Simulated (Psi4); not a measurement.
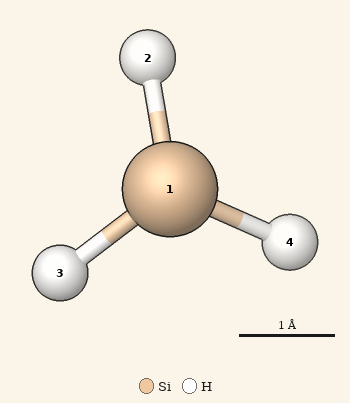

The input geometry (ball-and-stick view, seen on its broad side; atoms are numbered from 1 in the order of the input). Bond lengths as drawn: H–Si 1.49 Å.

**Single-point calculation, with input and output: SiH3**

System: SiH3, multiplicity 2.
Method: M06-2X/cc-pVTZ, UKS (Psi4 1.11).

The geometry comes from this level: PBE0-D4/def2-TZVP.

The input (run.py)
```python
import psi4

psi4.set_memory('1600 MB')
psi4.set_num_threads(1)
psi4.core.set_output_file('run.log', False)

geom = psi4.geometry("""
0 2
Si     0.293780    -0.026900    -0.164030
H      0.559150     0.665300     1.123900
H     -0.224040    -1.401650     0.060130
H     -0.628890     0.763250    -1.019990
symmetry c1
""")

options = {'basis': 'cc-pVTZ', 'reference': 'uks', 'puream': True, 'scf_type': 'pk', 'dft_radial_points': 99, 'dft_spherical_points': 590, 'maxiter': 100}
psi4.set_options(options)

result, w = psi4.energy("m06-2x", return_wfn=True)
print(f'm06-2x energy: {result:.10f} Eh')
for k, v in sorted(psi4.core.scalar_variables().items()):
    print(f'{k:45s} {v:18.10f}')
```

Launch command:
```bash
python run.py
```

Log
```
=> Loading Basis Set <=

    Name: CC-PVTZ
    Role: ORBITAL
    Keyword: BASIS

         ---------------------------------------------------------
                                   SCF
                              UKS Reference
                        1 Threads,   1525 MiB Core
         ---------------------------------------------------------

  ==> Geometry <==

    Molecular point group: c1
    Full point group: C1

    Geometry (in Angstrom), charge = 0, multiplicity = 2:

       Center              X                  Y                   Z               Mass
    ------------   -----------------  -----------------  -----------------  -----------------
         SI           0.038203226073    -0.003498082856    -0.021330828105    27.976926534650
         H            0.303573226073     0.688701917144     1.266599171895     1.007825032230
         H           -0.479616773927    -1.378248082856     0.202829171895     1.007825032230
         H           -0.884466773927     0.786651917144    -0.877290828105     1.007825032230

  Running in c1 symmetry.

  Rotational constants: A =      4.70245  B =      4.70238  C =      2.77977 [cm^-1]
  Rotational constants: A = 140975.81792  B = 140973.94612  C =  83335.43846 [MHz]
  Nuclear repulsion =   15.603296005737015

  Charge       = 0
  Multiplicity = 2
  Electrons    = 17
  Nalpha       = 9
  Nbeta        = 8

  ==> Algorithm <==

  SCF Algorithm Type is PK.
  DIIS enabled.
  MOM disabled.
  Fractional occupation disabled.
  Guess Type is SAD.
  Energy threshold   = 1.00e-06
  Density threshold  = 1.00e-06
  Integral threshold = 1.00e-12

  ==> Primary Basis <==

  Basis Set: CC-PVTZ
    Blend: CC-PVTZ
    Number of shells: 30
    Number of basis functions: 76
    Number of Cartesian functions: 84
    Spherical Harmonics?: true
    Max angular momentum: 3

  ==> DFT Potential <==

   => LibXC <=

    Version 7.1.2

   => Composite Functional: M06-2X <=

    Deriv               =              1
    GGA                 =           TRUE
    Meta                =           TRUE

    Exchange Hybrid     =           TRUE
    MP2 Hybrid          =          FALSE

   => Exchange Functionals <=

    1.0000   XC_HYB_MGGA_X_M06_2X

   => Exact (HF) Exchange <=

    0.5400               HF

   => Correlation Functionals <=

    1.0000   XC_MGGA_C_M06_2X

   => LibXC Density Thresholds  <==

    XC_MGGA_C_M06_2X:  1.00E-12
    XC_HYB_MGGA_X_M06_2X:  1.00E-15

   => Molecular Quadrature <=

    Radial Scheme          =       TREUTLER
    Pruning Scheme         =           NONE
    Nuclear Scheme         =       TREUTLER

    Blocking Scheme        =         OCTREE
    BS radius alpha        =              1
    Pruning alpha          =              1
    Radial Points          =             99
    Spherical Points       =            590
    Total Points           =         224301
    Total Blocks           =           1670
    Max Points             =            256
    Max Functions          =             76
    Weights Tolerance      =       1.00E-15

  ==> Integral Setup <==

  Using in-core PK algorithm.
   Calculation information:
      Number of atoms:                   4
      Number of AO shells:              30
      Number of primitives:             84
      Number of atomic orbitals:        84
      Number of basis functions:        76

      Integral cutoff                 1.00e-12
      Number of threads:                 1

  Performing in-core PK
  Using 8564402 doubles for integral storage.
  We computed 108345 shell quartets total.
  Whereas there are 108345 unique shell quartets.

  ==> DiskJK: Disk-Based J/K Matrices <==

    J tasked:                  Yes
    K tasked:                  Yes
    wK tasked:                  No
    Memory [MiB]:              254
    Schwarz Cutoff:          1E-12

  Cached 50.0% of DFT collocation blocks in 0.574 [GiB].

  Minimum eigenvalue in the overlap matrix is 3.0691464920E-03.
  Reciprocal condition number of the overlap matrix is 6.3664816532E-04.
    Using symmetric orthogonalization.

  ==> Pre-Iterations <==

  SCF Guess: Superposition of Atomic Densities via on-the-fly atomic UHF (no occupation information).

   -------------------------
    Irrep   Nso     Nmo
   -------------------------
     A         76      76
   -------------------------
    Total      76      76
   -------------------------

  ==> Iterations <==

                        Total Energy        Delta E     RMS |[F,P]|

   @UKS iter SAD:  -290.80884307662404   -2.90809e+02   0.00000e+00
   @UKS iter   1:  -291.18939771803906   -3.80555e-01   2.83830e-03 ADIIS/DIIS
   @UKS iter   2:  -291.20629290474619   -1.68952e-02   1.15914e-03 ADIIS/DIIS
   @UKS iter   3:  -291.20911925242700   -2.82635e-03   1.08629e-04 ADIIS/DIIS
   @UKS iter   4:  -291.20921005399293   -9.08016e-05   2.77083e-05 DIIS
   @UKS iter   5:  -291.20921753155426   -7.47756e-06   7.66451e-06 DIIS
   @UKS iter   6:  -291.20921814841171   -6.16857e-07   2.33545e-06 DIIS
   @UKS iter   7:  -291.20921820822474   -5.98130e-08   5.10828e-07 DIIS
  Energy and wave function converged.

  ==> Post-Iterations <==

   Electrons on quadrature grid:
      Nalpha   =    8.9999999844 ; deviation = -1.562e-08
      Nbeta    =    8.0000000027 ; deviation = 2.669e-09
      Ntotal   =   16.9999999871 ; deviation = -1.295e-08

   @Spin Contamination Metric:   2.825964139E-03
   @S^2 Expected:                7.500000000E-01
   @S^2 Observed:                7.528259641E-01
   @S   Expected:                5.000000000E-01
   @S   Observed:                5.000000000E-01

    Orbital Energies [Eh]
    ---------------------

    Alpha Occupied:

       1A    -67.035806     2A     -5.559553     3A     -3.875239
       4A     -3.867870     5A     -3.867870     6A     -0.613156
       7A     -0.413830     8A     -0.413828     9A     -0.263247

    Alpha Virtual:

      10A      0.073320    11A      0.073321    12A      0.084226
      13A      0.183903    14A      0.223942    15A      0.223942
      16A      0.232736    17A      0.232736    18A      0.277707
      19A      0.349401    20A      0.349402    21A      0.370908
      22A      0.434639    23A      0.600641    24A      0.600643
      25A      0.688077    26A      0.750256    27A      0.750258
      28A      0.849844    29A      0.935831    30A      0.935831
      31A      0.962566    32A      0.962568    33A      0.964131
      34A      1.041055    35A      1.041056    36A      1.146273
      37A      1.242881    38A      1.252702    39A      1.252705
      40A      1.369060    41A      1.369061    42A      1.385915
      43A      1.426332    44A      1.572272    45A      1.572273
      46A      2.141223    47A      2.314549    48A      2.314566
      49A      2.482641    50A      2.799379    51A      2.799391
      52A      3.090548    53A      3.115555    54A      3.115583
      55A      3.263937    56A      3.263965    57A      3.287964
      58A      3.387924    59A      3.538529    60A      3.538610
      61A      3.551037    62A      3.579138    63A      3.579158
      64A      3.676984    65A      3.798498    66A      3.798572
      67A      3.856049    68A      3.878690    69A      3.915280
      70A      3.915340    71A      4.020022    72A      4.073097
      73A      4.073184    74A      4.547958    75A      4.547970
      76A      4.878970

    Beta Occupied:

       1A    -67.030402     2A     -5.556106     3A     -3.865860
       4A     -3.865860     5A     -3.861429     6A     -0.583891
       7A     -0.407305     8A     -0.407303

    Beta Virtual:

       9A     -0.093811    10A      0.070771    11A      0.070772
      12A      0.088921    13A      0.146468    14A      0.217605
      15A      0.217605    16A      0.230455    17A      0.230456
      18A      0.241284    19A      0.342094    20A      0.342095
      21A      0.354849    22A      0.423303    23A      0.589694
      24A      0.589700    25A      0.693280    26A      0.746264
      27A      0.746269    28A      0.852471    29A      0.932326
      30A      0.932328    31A      0.963560    32A      0.983214
      33A      0.983214    34A      1.048633    35A      1.048633
      36A      1.136446    37A      1.243419    38A      1.250536
      39A      1.250542    40A      1.374514    41A      1.374516
      42A      1.404605    43A      1.436051    44A      1.593129
      45A      1.593137    46A      2.171082    47A      2.329400
      48A      2.329407    49A      2.499097    50A      2.801308
      51A      2.801323    52A      3.094646    53A      3.127373
      54A      3.127416    55A      3.275882    56A      3.275917
      57A      3.301560    58A      3.406197    59A      3.558551
      60A      3.558631    61A      3.580275    62A      3.611043
      63A      3.611182    64A      3.692410    65A      3.809598
      66A      3.809695    67A      3.865083    68A      3.891524
      69A      3.935852    70A      3.935961    71A      4.053997
      72A      4.101658    73A      4.101793    74A      4.575609
      75A      4.575669    76A      4.892375

    Final Occupation by Irrep:
              A
    DOCC [     8 ]
    SOCC [     1 ]
    NA   [     9 ]
    NB   [     8 ]

  @UKS Final Energy:  -291.20921820822474

   => Energetics <=

    Nuclear Repulsion Energy =             15.6032960057370147
    One-Electron Energy =                -433.6940016814340879
    Two-Electron Energy =                 137.2883177968533914
    DFT Exchange-Correlation Energy =     -10.4068303293810729
    Empirical Dispersion Energy =           0.0000000000000000
    VV10 Nonlocal Energy =                  0.0000000000000000
    Total Energy =                       -291.2092182082247405

  UHF NO Occupations:
  HONO-2 :    7  A 1.9997653
  HONO-1 :    8  A 1.9990612
  HONO-0 :    9  A 1.0000000
  LUNO+0 :   10  A 0.0009388
  LUNO+1 :   11  A 0.0002347
  LUNO+2 :   12  A 0.0002347
  LUNO+3 :   13  A 0.0000049

Computation Completed

Properties will be evaluated at   0.000000,   0.000000,   0.000000 [a0]

Properties computed using the SCF density matrix

 Multipole Moments:

 ------------------------------------------------------------------------------------
     Multipole            Electronic (a.u.)      Nuclear  (a.u.)        Total (a.u.)
 ------------------------------------------------------------------------------------

 L = 1.  Multiply by 2.5417464519 to convert [e a0] to [Debye]
 Dipole X            :          1.0444228           -0.9933632            0.0510596
 Dipole Y            :         -0.0956302            0.0909574           -0.0046727
 Dipole Z            :         -0.5831612            0.5546458           -0.0285154
 Magnitude           :                                                    0.0586690

 ------------------------------------------------------------------------------------

	total time  =         19 seconds =       0.32 minutes
```

Standard output
```
m06-2x energy: -291.2092182082 Eh
CURRENT ENERGY                                   -291.2092182082
CURRENT REFERENCE ENERGY                         -291.2092182082
DD SOLVATION ENERGY                                 0.0000000000
DFT FUNCTIONAL TOTAL ENERGY                      -291.2092182082
DFT TOTAL ENERGY                                 -291.2092182082
DFT VV10 ENERGY                                     0.0000000000
DFT XC ENERGY                                     -10.4068303294
GRID ELECTRONS ALPHA                                8.9999999844
GRID ELECTRONS BETA                                 8.0000000027
GRID ELECTRONS TOTAL                               16.9999999871
NUCLEAR REPULSION ENERGY                           15.6032960057
ONE-ELECTRON ENERGY                              -433.6940016814
PCM POLARIZATION ENERGY                             0.0000000000
PE ENERGY                                           0.0000000000
SCF ITERATION ENERGY                             -291.2092182082
SCF ITERATIONS                                      7.0000000000
SCF TOTAL ENERGY                                 -291.2092182082
TWO-ELECTRON ENERGY                               137.2883177969
XC GRID RADIAL POINTS                              99.0000000000
XC GRID SPHERICAL POINTS                          590.0000000000
XC GRID TOTAL POINTS                           224301.0000000000
```

Results in brief

```csv
quantity,value
outcome,converged
total energy,−291.209218 hartree
basis functions,76
⟨S²⟩,0.753
dipole moment,0.15 D
hardware,"1 thread of AMD EPYC (Zen 3), 24 GiB of memory available, shared host"
wall time,21 s
peak memory,1.1 GiB
```
